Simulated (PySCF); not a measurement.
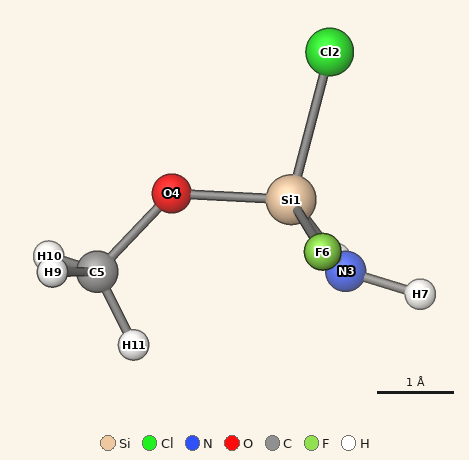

**Figure 1.** The input geometry (ball-and-stick view, seen at a tilt; atoms are numbered from 1 in the order of the input). Bond lengths as drawn: Cl–Si 2.02 Å, C–H 1.07 to 1.11 Å, C–O 1.43 Å, F–Si 1.59 Å, H–N 1.00 to 1.04 Å, N–Si 1.68 Å and O–Si 1.58 Å.

**Run report: CH5ClFNOSi, geometry relaxation**

The run: geometry relaxation of CH5ClFNOSi, SMILES CO[Si](N)(F)Cl. Method and program: PBE0-D3(BJ)/def2-SVP geometry optimisation, gas phase (PySCF 2.14.0).

**What the program printed**
```
step   0  E = -1019.81238509  max force = 0.038036
step   1  E = -1019.81773547  max force = 0.006131
step   2  E = -1019.81811543  max force = 0.002543
step   3  E = -1019.81822499  max force = 0.001471
step   4  E = -1019.81829604  max force = 0.001459
step   5  E = -1019.81834449  max force = 0.001640
step   6  E = -1019.81839406  max force = 0.001753
step   7  E = -1019.81843248  max force = 0.001548
step   8  E = -1019.81845932  max force = 0.001057
step   9  E = -1019.81847196  max force = 0.000857
step  10  E = -1019.81847600  max force = 0.000457
step  11  E = -1019.81847714  max force = 0.000326
optimisation converged
```

**Trajectory as extended XYZ (Å, eV, eV/Å), 12 frames, from step=0 to step=11**
```
11
Properties=species:S:1:pos:R:3:forces:R:3 step=0 energy=-27750.50848
Si    0.4429    0.8498    0.3888    0.5849   0.2407  -0.0158
Cl    0.1743    2.8447    0.2706    0.1559   0.8518  -0.0127
N     1.6661    0.1525   -0.5307    1.6962  -0.0717   0.3920
O    -0.9922    0.3026   -0.0015   -1.9559  -1.2769  -0.6317
C    -1.4943   -1.0317   -0.0712    0.3345   1.2635   1.4007
F     0.8179    0.5055    1.8972    0.2726  -0.0998   0.8598
H     2.6466    0.2681   -0.2107   -0.9309  -0.1782  -0.1686
H     1.6589    0.1679   -1.5328   -0.2089   0.0339  -0.5658
H    -2.2066   -1.1778    0.7690    0.1307  -0.0366  -0.3494
H    -1.9966   -1.1668   -1.0088   -0.4585  -0.1814  -0.8269
H    -0.6843   -1.7433    0.0403    0.3794  -0.5452  -0.0817
11
Properties=species:S:1:pos:R:3:forces:R:3 step=1 energy=-27750.65407
Si    0.5209    1.1029    0.5072    0.1337   0.2871   0.2490
Cl    0.3518    3.1518    0.3543   -0.0566  -0.2745  -0.0471
N     1.7955    0.3969   -0.3622   -0.3012  -0.0492  -0.2684
O    -0.9190    0.4875    0.0604    0.0478   0.3109   0.0134
C    -1.2734   -0.8651    0.0361   -0.1305  -0.2921  -0.2325
F     0.8584    0.8207    2.0630   -0.0588  -0.0423  -0.0882
H     2.7326    0.4486    0.0019    0.3153   0.0136   0.1245
H     1.7862    0.4325   -1.3765    0.0229  -0.0218   0.0617
H    -1.9509   -1.0954    0.8706   -0.0401  -0.0186   0.0803
H    -1.8098   -1.0734   -0.9070    0.0444  -0.0139   0.1111
H    -0.4057   -1.5468    0.0915    0.0232   0.1006  -0.0038
11
Properties=species:S:1:pos:R:3:forces:R:3 step=2 energy=-27750.66441
Si    0.5219    1.1068    0.5164    0.0747   0.1308   0.0932
Cl    0.3406    3.1445    0.3411   -0.0080  -0.1135  -0.0139
N     1.7894    0.3874   -0.3573    0.0480  -0.0052   0.0228
O    -0.9229    0.5032    0.0677   -0.1122   0.0727  -0.0468
C    -1.2715   -0.8568    0.0283    0.0311  -0.1105   0.0035
F     0.8481    0.8201    2.0719   -0.0060  -0.0165  -0.0501
H     2.7357    0.4326    0.0072   -0.0515  -0.0118  -0.0216
H     1.7793    0.4133   -1.3706    0.0098  -0.0022   0.0032
H    -1.9239   -1.1094    0.8800    0.0147   0.0136   0.0009
H    -1.8240   -1.0665   -0.9015    0.0028   0.0431   0.0173
H    -0.3860   -1.5148    0.0563   -0.0035  -0.0005  -0.0085
11
Properties=species:S:1:pos:R:3:forces:R:3 step=3 energy=-27750.66739
Si    0.5191    1.1121    0.5219    0.0274   0.0102   0.0078
Cl    0.3375    3.1420    0.3253    0.0093  -0.0024   0.0008
N     1.7818    0.3773   -0.3474    0.0500   0.0090   0.0474
O    -0.9303    0.5139    0.0754   -0.0756  -0.0095  -0.0385
C    -1.2645   -0.8518    0.0225    0.0306  -0.0049   0.0385
F     0.8418    0.8273    2.0770    0.0131   0.0029   0.0020
H     2.7282    0.4152    0.0176   -0.0517  -0.0157  -0.0168
H     1.7739    0.3937   -1.3605    0.0022   0.0065  -0.0118
H    -1.8864   -1.1255    0.8906    0.0160  -0.0005  -0.0092
H    -1.8438   -1.0455   -0.8926   -0.0210   0.0094  -0.0120
H    -0.3706   -1.4983    0.0097   -0.0002  -0.0050  -0.0081
11
Properties=species:S:1:pos:R:3:forces:R:3 step=4 energy=-27750.66932
Si    0.5136    1.1185    0.5262   -0.0146  -0.0750  -0.0293
Cl    0.3432    3.1435    0.3085    0.0099   0.0617   0.0046
N     1.7723    0.3650   -0.3336    0.0102   0.0149   0.0094
O    -0.9413    0.5251    0.0828   -0.0060  -0.0434  -0.0258
C    -1.2576   -0.8460    0.0141    0.0174   0.0484   0.0305
F     0.8346    0.8406    2.0821    0.0120   0.0152   0.0358
H     2.7164    0.3898    0.0358   -0.0167  -0.0141   0.0038
H     1.7702    0.3739   -1.3469    0.0018   0.0104  -0.0080
H    -1.8333   -1.1493    0.9035    0.0068  -0.0088  -0.0020
H    -1.8768   -1.0246   -0.8773   -0.0202  -0.0027  -0.0106
H    -0.3548   -1.4761   -0.0558   -0.0005  -0.0065  -0.0083
11
Properties=species:S:1:pos:R:3:forces:R:3 step=5 energy=-27750.67064
Si    0.5092    1.1221    0.5285   -0.0332  -0.0843  -0.0212
Cl    0.3518    3.1462    0.2963    0.0040   0.0639   0.0020
N     1.7664    0.3557   -0.3217   -0.0170   0.0145  -0.0207
O    -0.9493    0.5321    0.0863    0.0527  -0.0405  -0.0144
C    -1.2536   -0.8416    0.0058   -0.0121   0.0515   0.0121
F     0.8269    0.8538    2.0871    0.0047   0.0140   0.0313
H     2.7068    0.3658    0.0559    0.0054  -0.0108   0.0152
H     1.7729    0.3632   -1.3352    0.0039   0.0108  -0.0001
H    -1.7836   -1.1699    0.9144    0.0028  -0.0105   0.0034
H    -1.9128   -1.0079   -0.8592   -0.0108  -0.0068  -0.0010
H    -0.3481   -1.4592   -0.1189   -0.0005  -0.0017  -0.0065
11
Properties=species:S:1:pos:R:3:forces:R:3 step=6 energy=-27750.67199
Si    0.5058    1.1236    0.5299   -0.0403  -0.0415   0.0084
Cl    0.3628    3.1489    0.2853   -0.0049   0.0275  -0.0025
N     1.7645    0.3477   -0.3088   -0.0347   0.0077  -0.0403
O    -0.9544    0.5369    0.0857    0.0902  -0.0215  -0.0064
C    -1.2531   -0.8372   -0.0048   -0.0392   0.0315  -0.0036
F     0.8161    0.8670    2.0928   -0.0039   0.0026   0.0051
H     2.6982    0.3376    0.0841    0.0224  -0.0066   0.0207
H     1.7864    0.3613   -1.3220    0.0062   0.0088   0.0074
H    -1.7248   -1.1914    0.9260    0.0011  -0.0074   0.0077
H    -1.9628   -0.9899   -0.8320    0.0032  -0.0039   0.0081
H    -0.3520   -1.4440   -0.1968   -0.0001   0.0028  -0.0045
11
Properties=species:S:1:pos:R:3:forces:R:3 step=7 energy=-27750.67304
Si    0.5054    1.1220    0.5299   -0.0321   0.0186   0.0324
Cl    0.3706    3.1496    0.2796   -0.0100  -0.0175  -0.0048
N     1.7690    0.3445   -0.2990   -0.0271  -0.0026  -0.0340
O    -0.9534    0.5377    0.0791    0.0796   0.0004  -0.0056
C    -1.2573   -0.8343   -0.0145   -0.0434   0.0059  -0.0048
F     0.8047    0.8719    2.0966   -0.0066  -0.0109  -0.0191
H     2.6944    0.3144    0.1121    0.0200  -0.0024   0.0147
H     1.8099    0.3716   -1.3113    0.0068   0.0055   0.0089
H    -1.6774   -1.2049    0.9348    0.0012  -0.0018   0.0064
H    -2.0114   -0.9747   -0.8038    0.0109   0.0004   0.0096
H    -0.3679   -1.4374   -0.2640    0.0007   0.0044  -0.0037
11
Properties=species:S:1:pos:R:3:forces:R:3 step=8 energy=-27750.67377
Si    0.5071    1.1185    0.5288   -0.0130   0.0543   0.0346
Cl    0.3735    3.1476    0.2791   -0.0082  -0.0406  -0.0031
N     1.7778    0.3453   -0.2926   -0.0072  -0.0103  -0.0121
O    -0.9480    0.5364    0.0678    0.0320   0.0131  -0.0109
C    -1.2643   -0.8321   -0.0222   -0.0235  -0.0122   0.0047
F     0.7937    0.8663    2.0976   -0.0026  -0.0171  -0.0241
H     2.6948    0.2978    0.1362    0.0075   0.0013   0.0036
H     1.8383    0.3899   -1.3032    0.0050   0.0027   0.0047
H    -1.6468   -1.2090    0.9407    0.0009   0.0027   0.0016
H    -2.0506   -0.9625   -0.7808    0.0086   0.0033   0.0044
H    -0.3889   -1.4379   -0.3120    0.0004   0.0028  -0.0035
11
Properties=species:S:1:pos:R:3:forces:R:3 step=9 energy=-27750.67411
Si    0.5091    1.1153    0.5273    0.0041   0.0441   0.0188
Cl    0.3728    3.1443    0.2829   -0.0027  -0.0301   0.0005
N     1.7859    0.3476   -0.2900    0.0056  -0.0107   0.0043
O    -0.9425    0.5354    0.0564   -0.0102   0.0120  -0.0158
C    -1.2702   -0.8305   -0.0263   -0.0005  -0.0136   0.0116
F     0.7862    0.8539    2.0960    0.0025  -0.0129  -0.0110
H     2.6972    0.2902    0.1502   -0.0027   0.0032  -0.0031
H     1.8602    0.4066   -1.2989    0.0022   0.0012  -0.0001
H    -1.6374   -1.2047    0.9439    0.0002   0.0032  -0.0018
H    -2.0706   -0.9558   -0.7703    0.0017   0.0032  -0.0007
H    -0.4041   -1.4420   -0.3317   -0.0005   0.0004  -0.0025
11
Properties=species:S:1:pos:R:3:forces:R:3 step=10 energy=-27750.67422
Si    0.5103    1.1131    0.5262    0.0117   0.0148   0.0043
Cl    0.3724    3.1417    0.2886    0.0010  -0.0083   0.0028
N     1.7905    0.3492   -0.2900    0.0054  -0.0066   0.0067
O    -0.9397    0.5357    0.0480   -0.0235   0.0073  -0.0149
C    -1.2735   -0.8291   -0.0277    0.0093  -0.0081   0.0107
F     0.7825    0.8415    2.0937    0.0035  -0.0055   0.0014
H     2.6991    0.2882    0.1555   -0.0040   0.0030  -0.0032
H     1.8716    0.4167   -1.2977   -0.0001   0.0005  -0.0020
H    -1.6399   -1.1975    0.9450   -0.0002   0.0015  -0.0022
H    -2.0759   -0.9539   -0.7694   -0.0021   0.0019  -0.0023
H    -0.4107   -1.4454   -0.3328   -0.0010  -0.0005  -0.0014
11
Properties=species:S:1:pos:R:3:forces:R:3 step=11 energy=-27750.67425
Si    0.5108    1.1117    0.5255    0.0093  -0.0065  -0.0028
Cl    0.3743    3.1403    0.2943    0.0021   0.0058   0.0034
N     1.7921    0.3492   -0.2904    0.0018  -0.0027   0.0034
O    -0.9391    0.5373    0.0426   -0.0168   0.0037  -0.0094
C    -1.2750   -0.8275   -0.0283    0.0084  -0.0019   0.0061
F     0.7804    0.8325    2.0921    0.0019  -0.0004   0.0057
H     2.6995    0.2868    0.1573   -0.0017   0.0020  -0.0015
H     1.8763    0.4214   -1.2976   -0.0013  -0.0001  -0.0015
H    -1.6433   -1.1915    0.9452   -0.0003   0.0001  -0.0010
H    -2.0766   -0.9535   -0.7708   -0.0025   0.0005  -0.0015
H    -0.4129   -1.4463   -0.3304   -0.0009  -0.0006  -0.0008
```

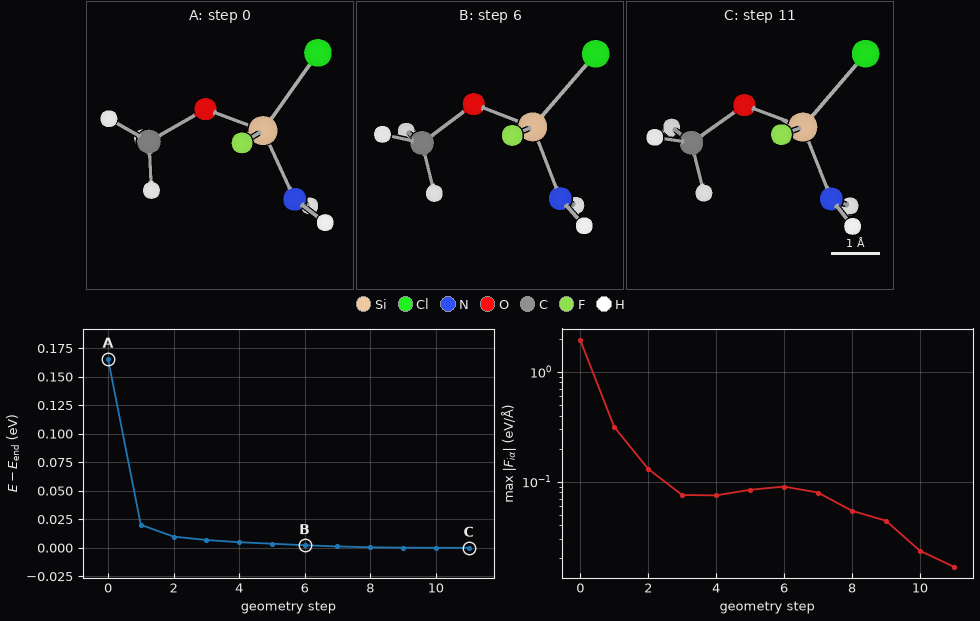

**Figure 2.** Frames of the relaxation (ball-and-stick view, seen at a tilt) above the curves, on which the letters mark them (steps are counted from 0).

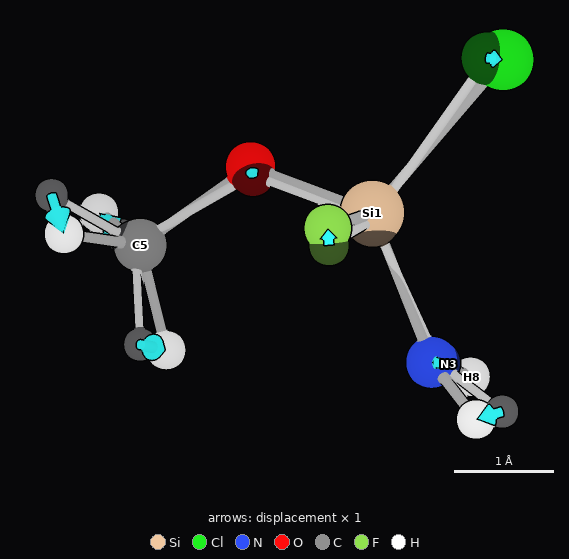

**Figure 3.** Start (faint) and end (solid) with the displacements as teal arrows, at true length (ball-and-stick view, seen at a tilt). The two geometries are laid on each other by the best rigid fit. The largest moves after the best rigid fit, 0.48 Å, are those of H9 and H11. Largest moves by element: H 0.48 Å, Cl 0.18 Å, F 0.18 Å, O 0.11 Å, N 0.08 Å, Si 0.08 Å. Distances before and after: Si1–O4 1.585 → 1.633 Å, Si1–Cl2 2.016 → 2.046 Å, C5–H10 1.072 → 1.100 Å, N3–H7 1.038 → 1.014 Å. Among the angles that change: Si1–O4–C5 130.8° → 124.6°, H7–N3–H8 108.3° → 111.7°, Cl2–Si1–O4 101.9° → 104.8°. Over 11 geometry steps the energy falls by 0.166 eV. Largest force component: 2 eV/Å at the start, 0.017 eV/Å at the end. (Atoms are counted from 1 in the order of the input.)

The run was set up as follows.

**Input**
```
{"job": {"xc": "PBE0", "basis": "def2-SVP", "d3": "d3bj", "grid": 2, "kind": "geom", "shake": 0.01}, "charge": 0, "multiplicity": 1}
Si     0.442866     0.849758     0.388848
Cl     0.174320     2.844688     0.270592
N      1.666105     0.152467    -0.530735
O     -0.992229     0.302626    -0.001530
C     -1.494252    -1.031686    -0.071149
F      0.817926     0.505477     1.897239
H      2.646572     0.268113    -0.210653
H      1.658903     0.167949    -1.532831
H     -2.206604    -1.177795     0.769018
H     -1.996638    -1.166768    -1.008830
H     -0.684282    -1.743329     0.040330
```

The first line tells a small driver script what to run in PySCF; the rest is the geometry in Å.

Launched with:
```bash
OMP_NUM_THREADS=1 python <driver script> task.json out
```

**Summary**

```csv
quantity,value
outcome,converged
total energy,−1019.818477 hartree
dipole moment,3.15 D
point group,C1
hardware,"1 CPU thread, shared host"
wall time,54 s
peak memory,0.6 GiB
```

Hardware: one thread of Intel Xeon 6975P-C. The machine was shared with other jobs.
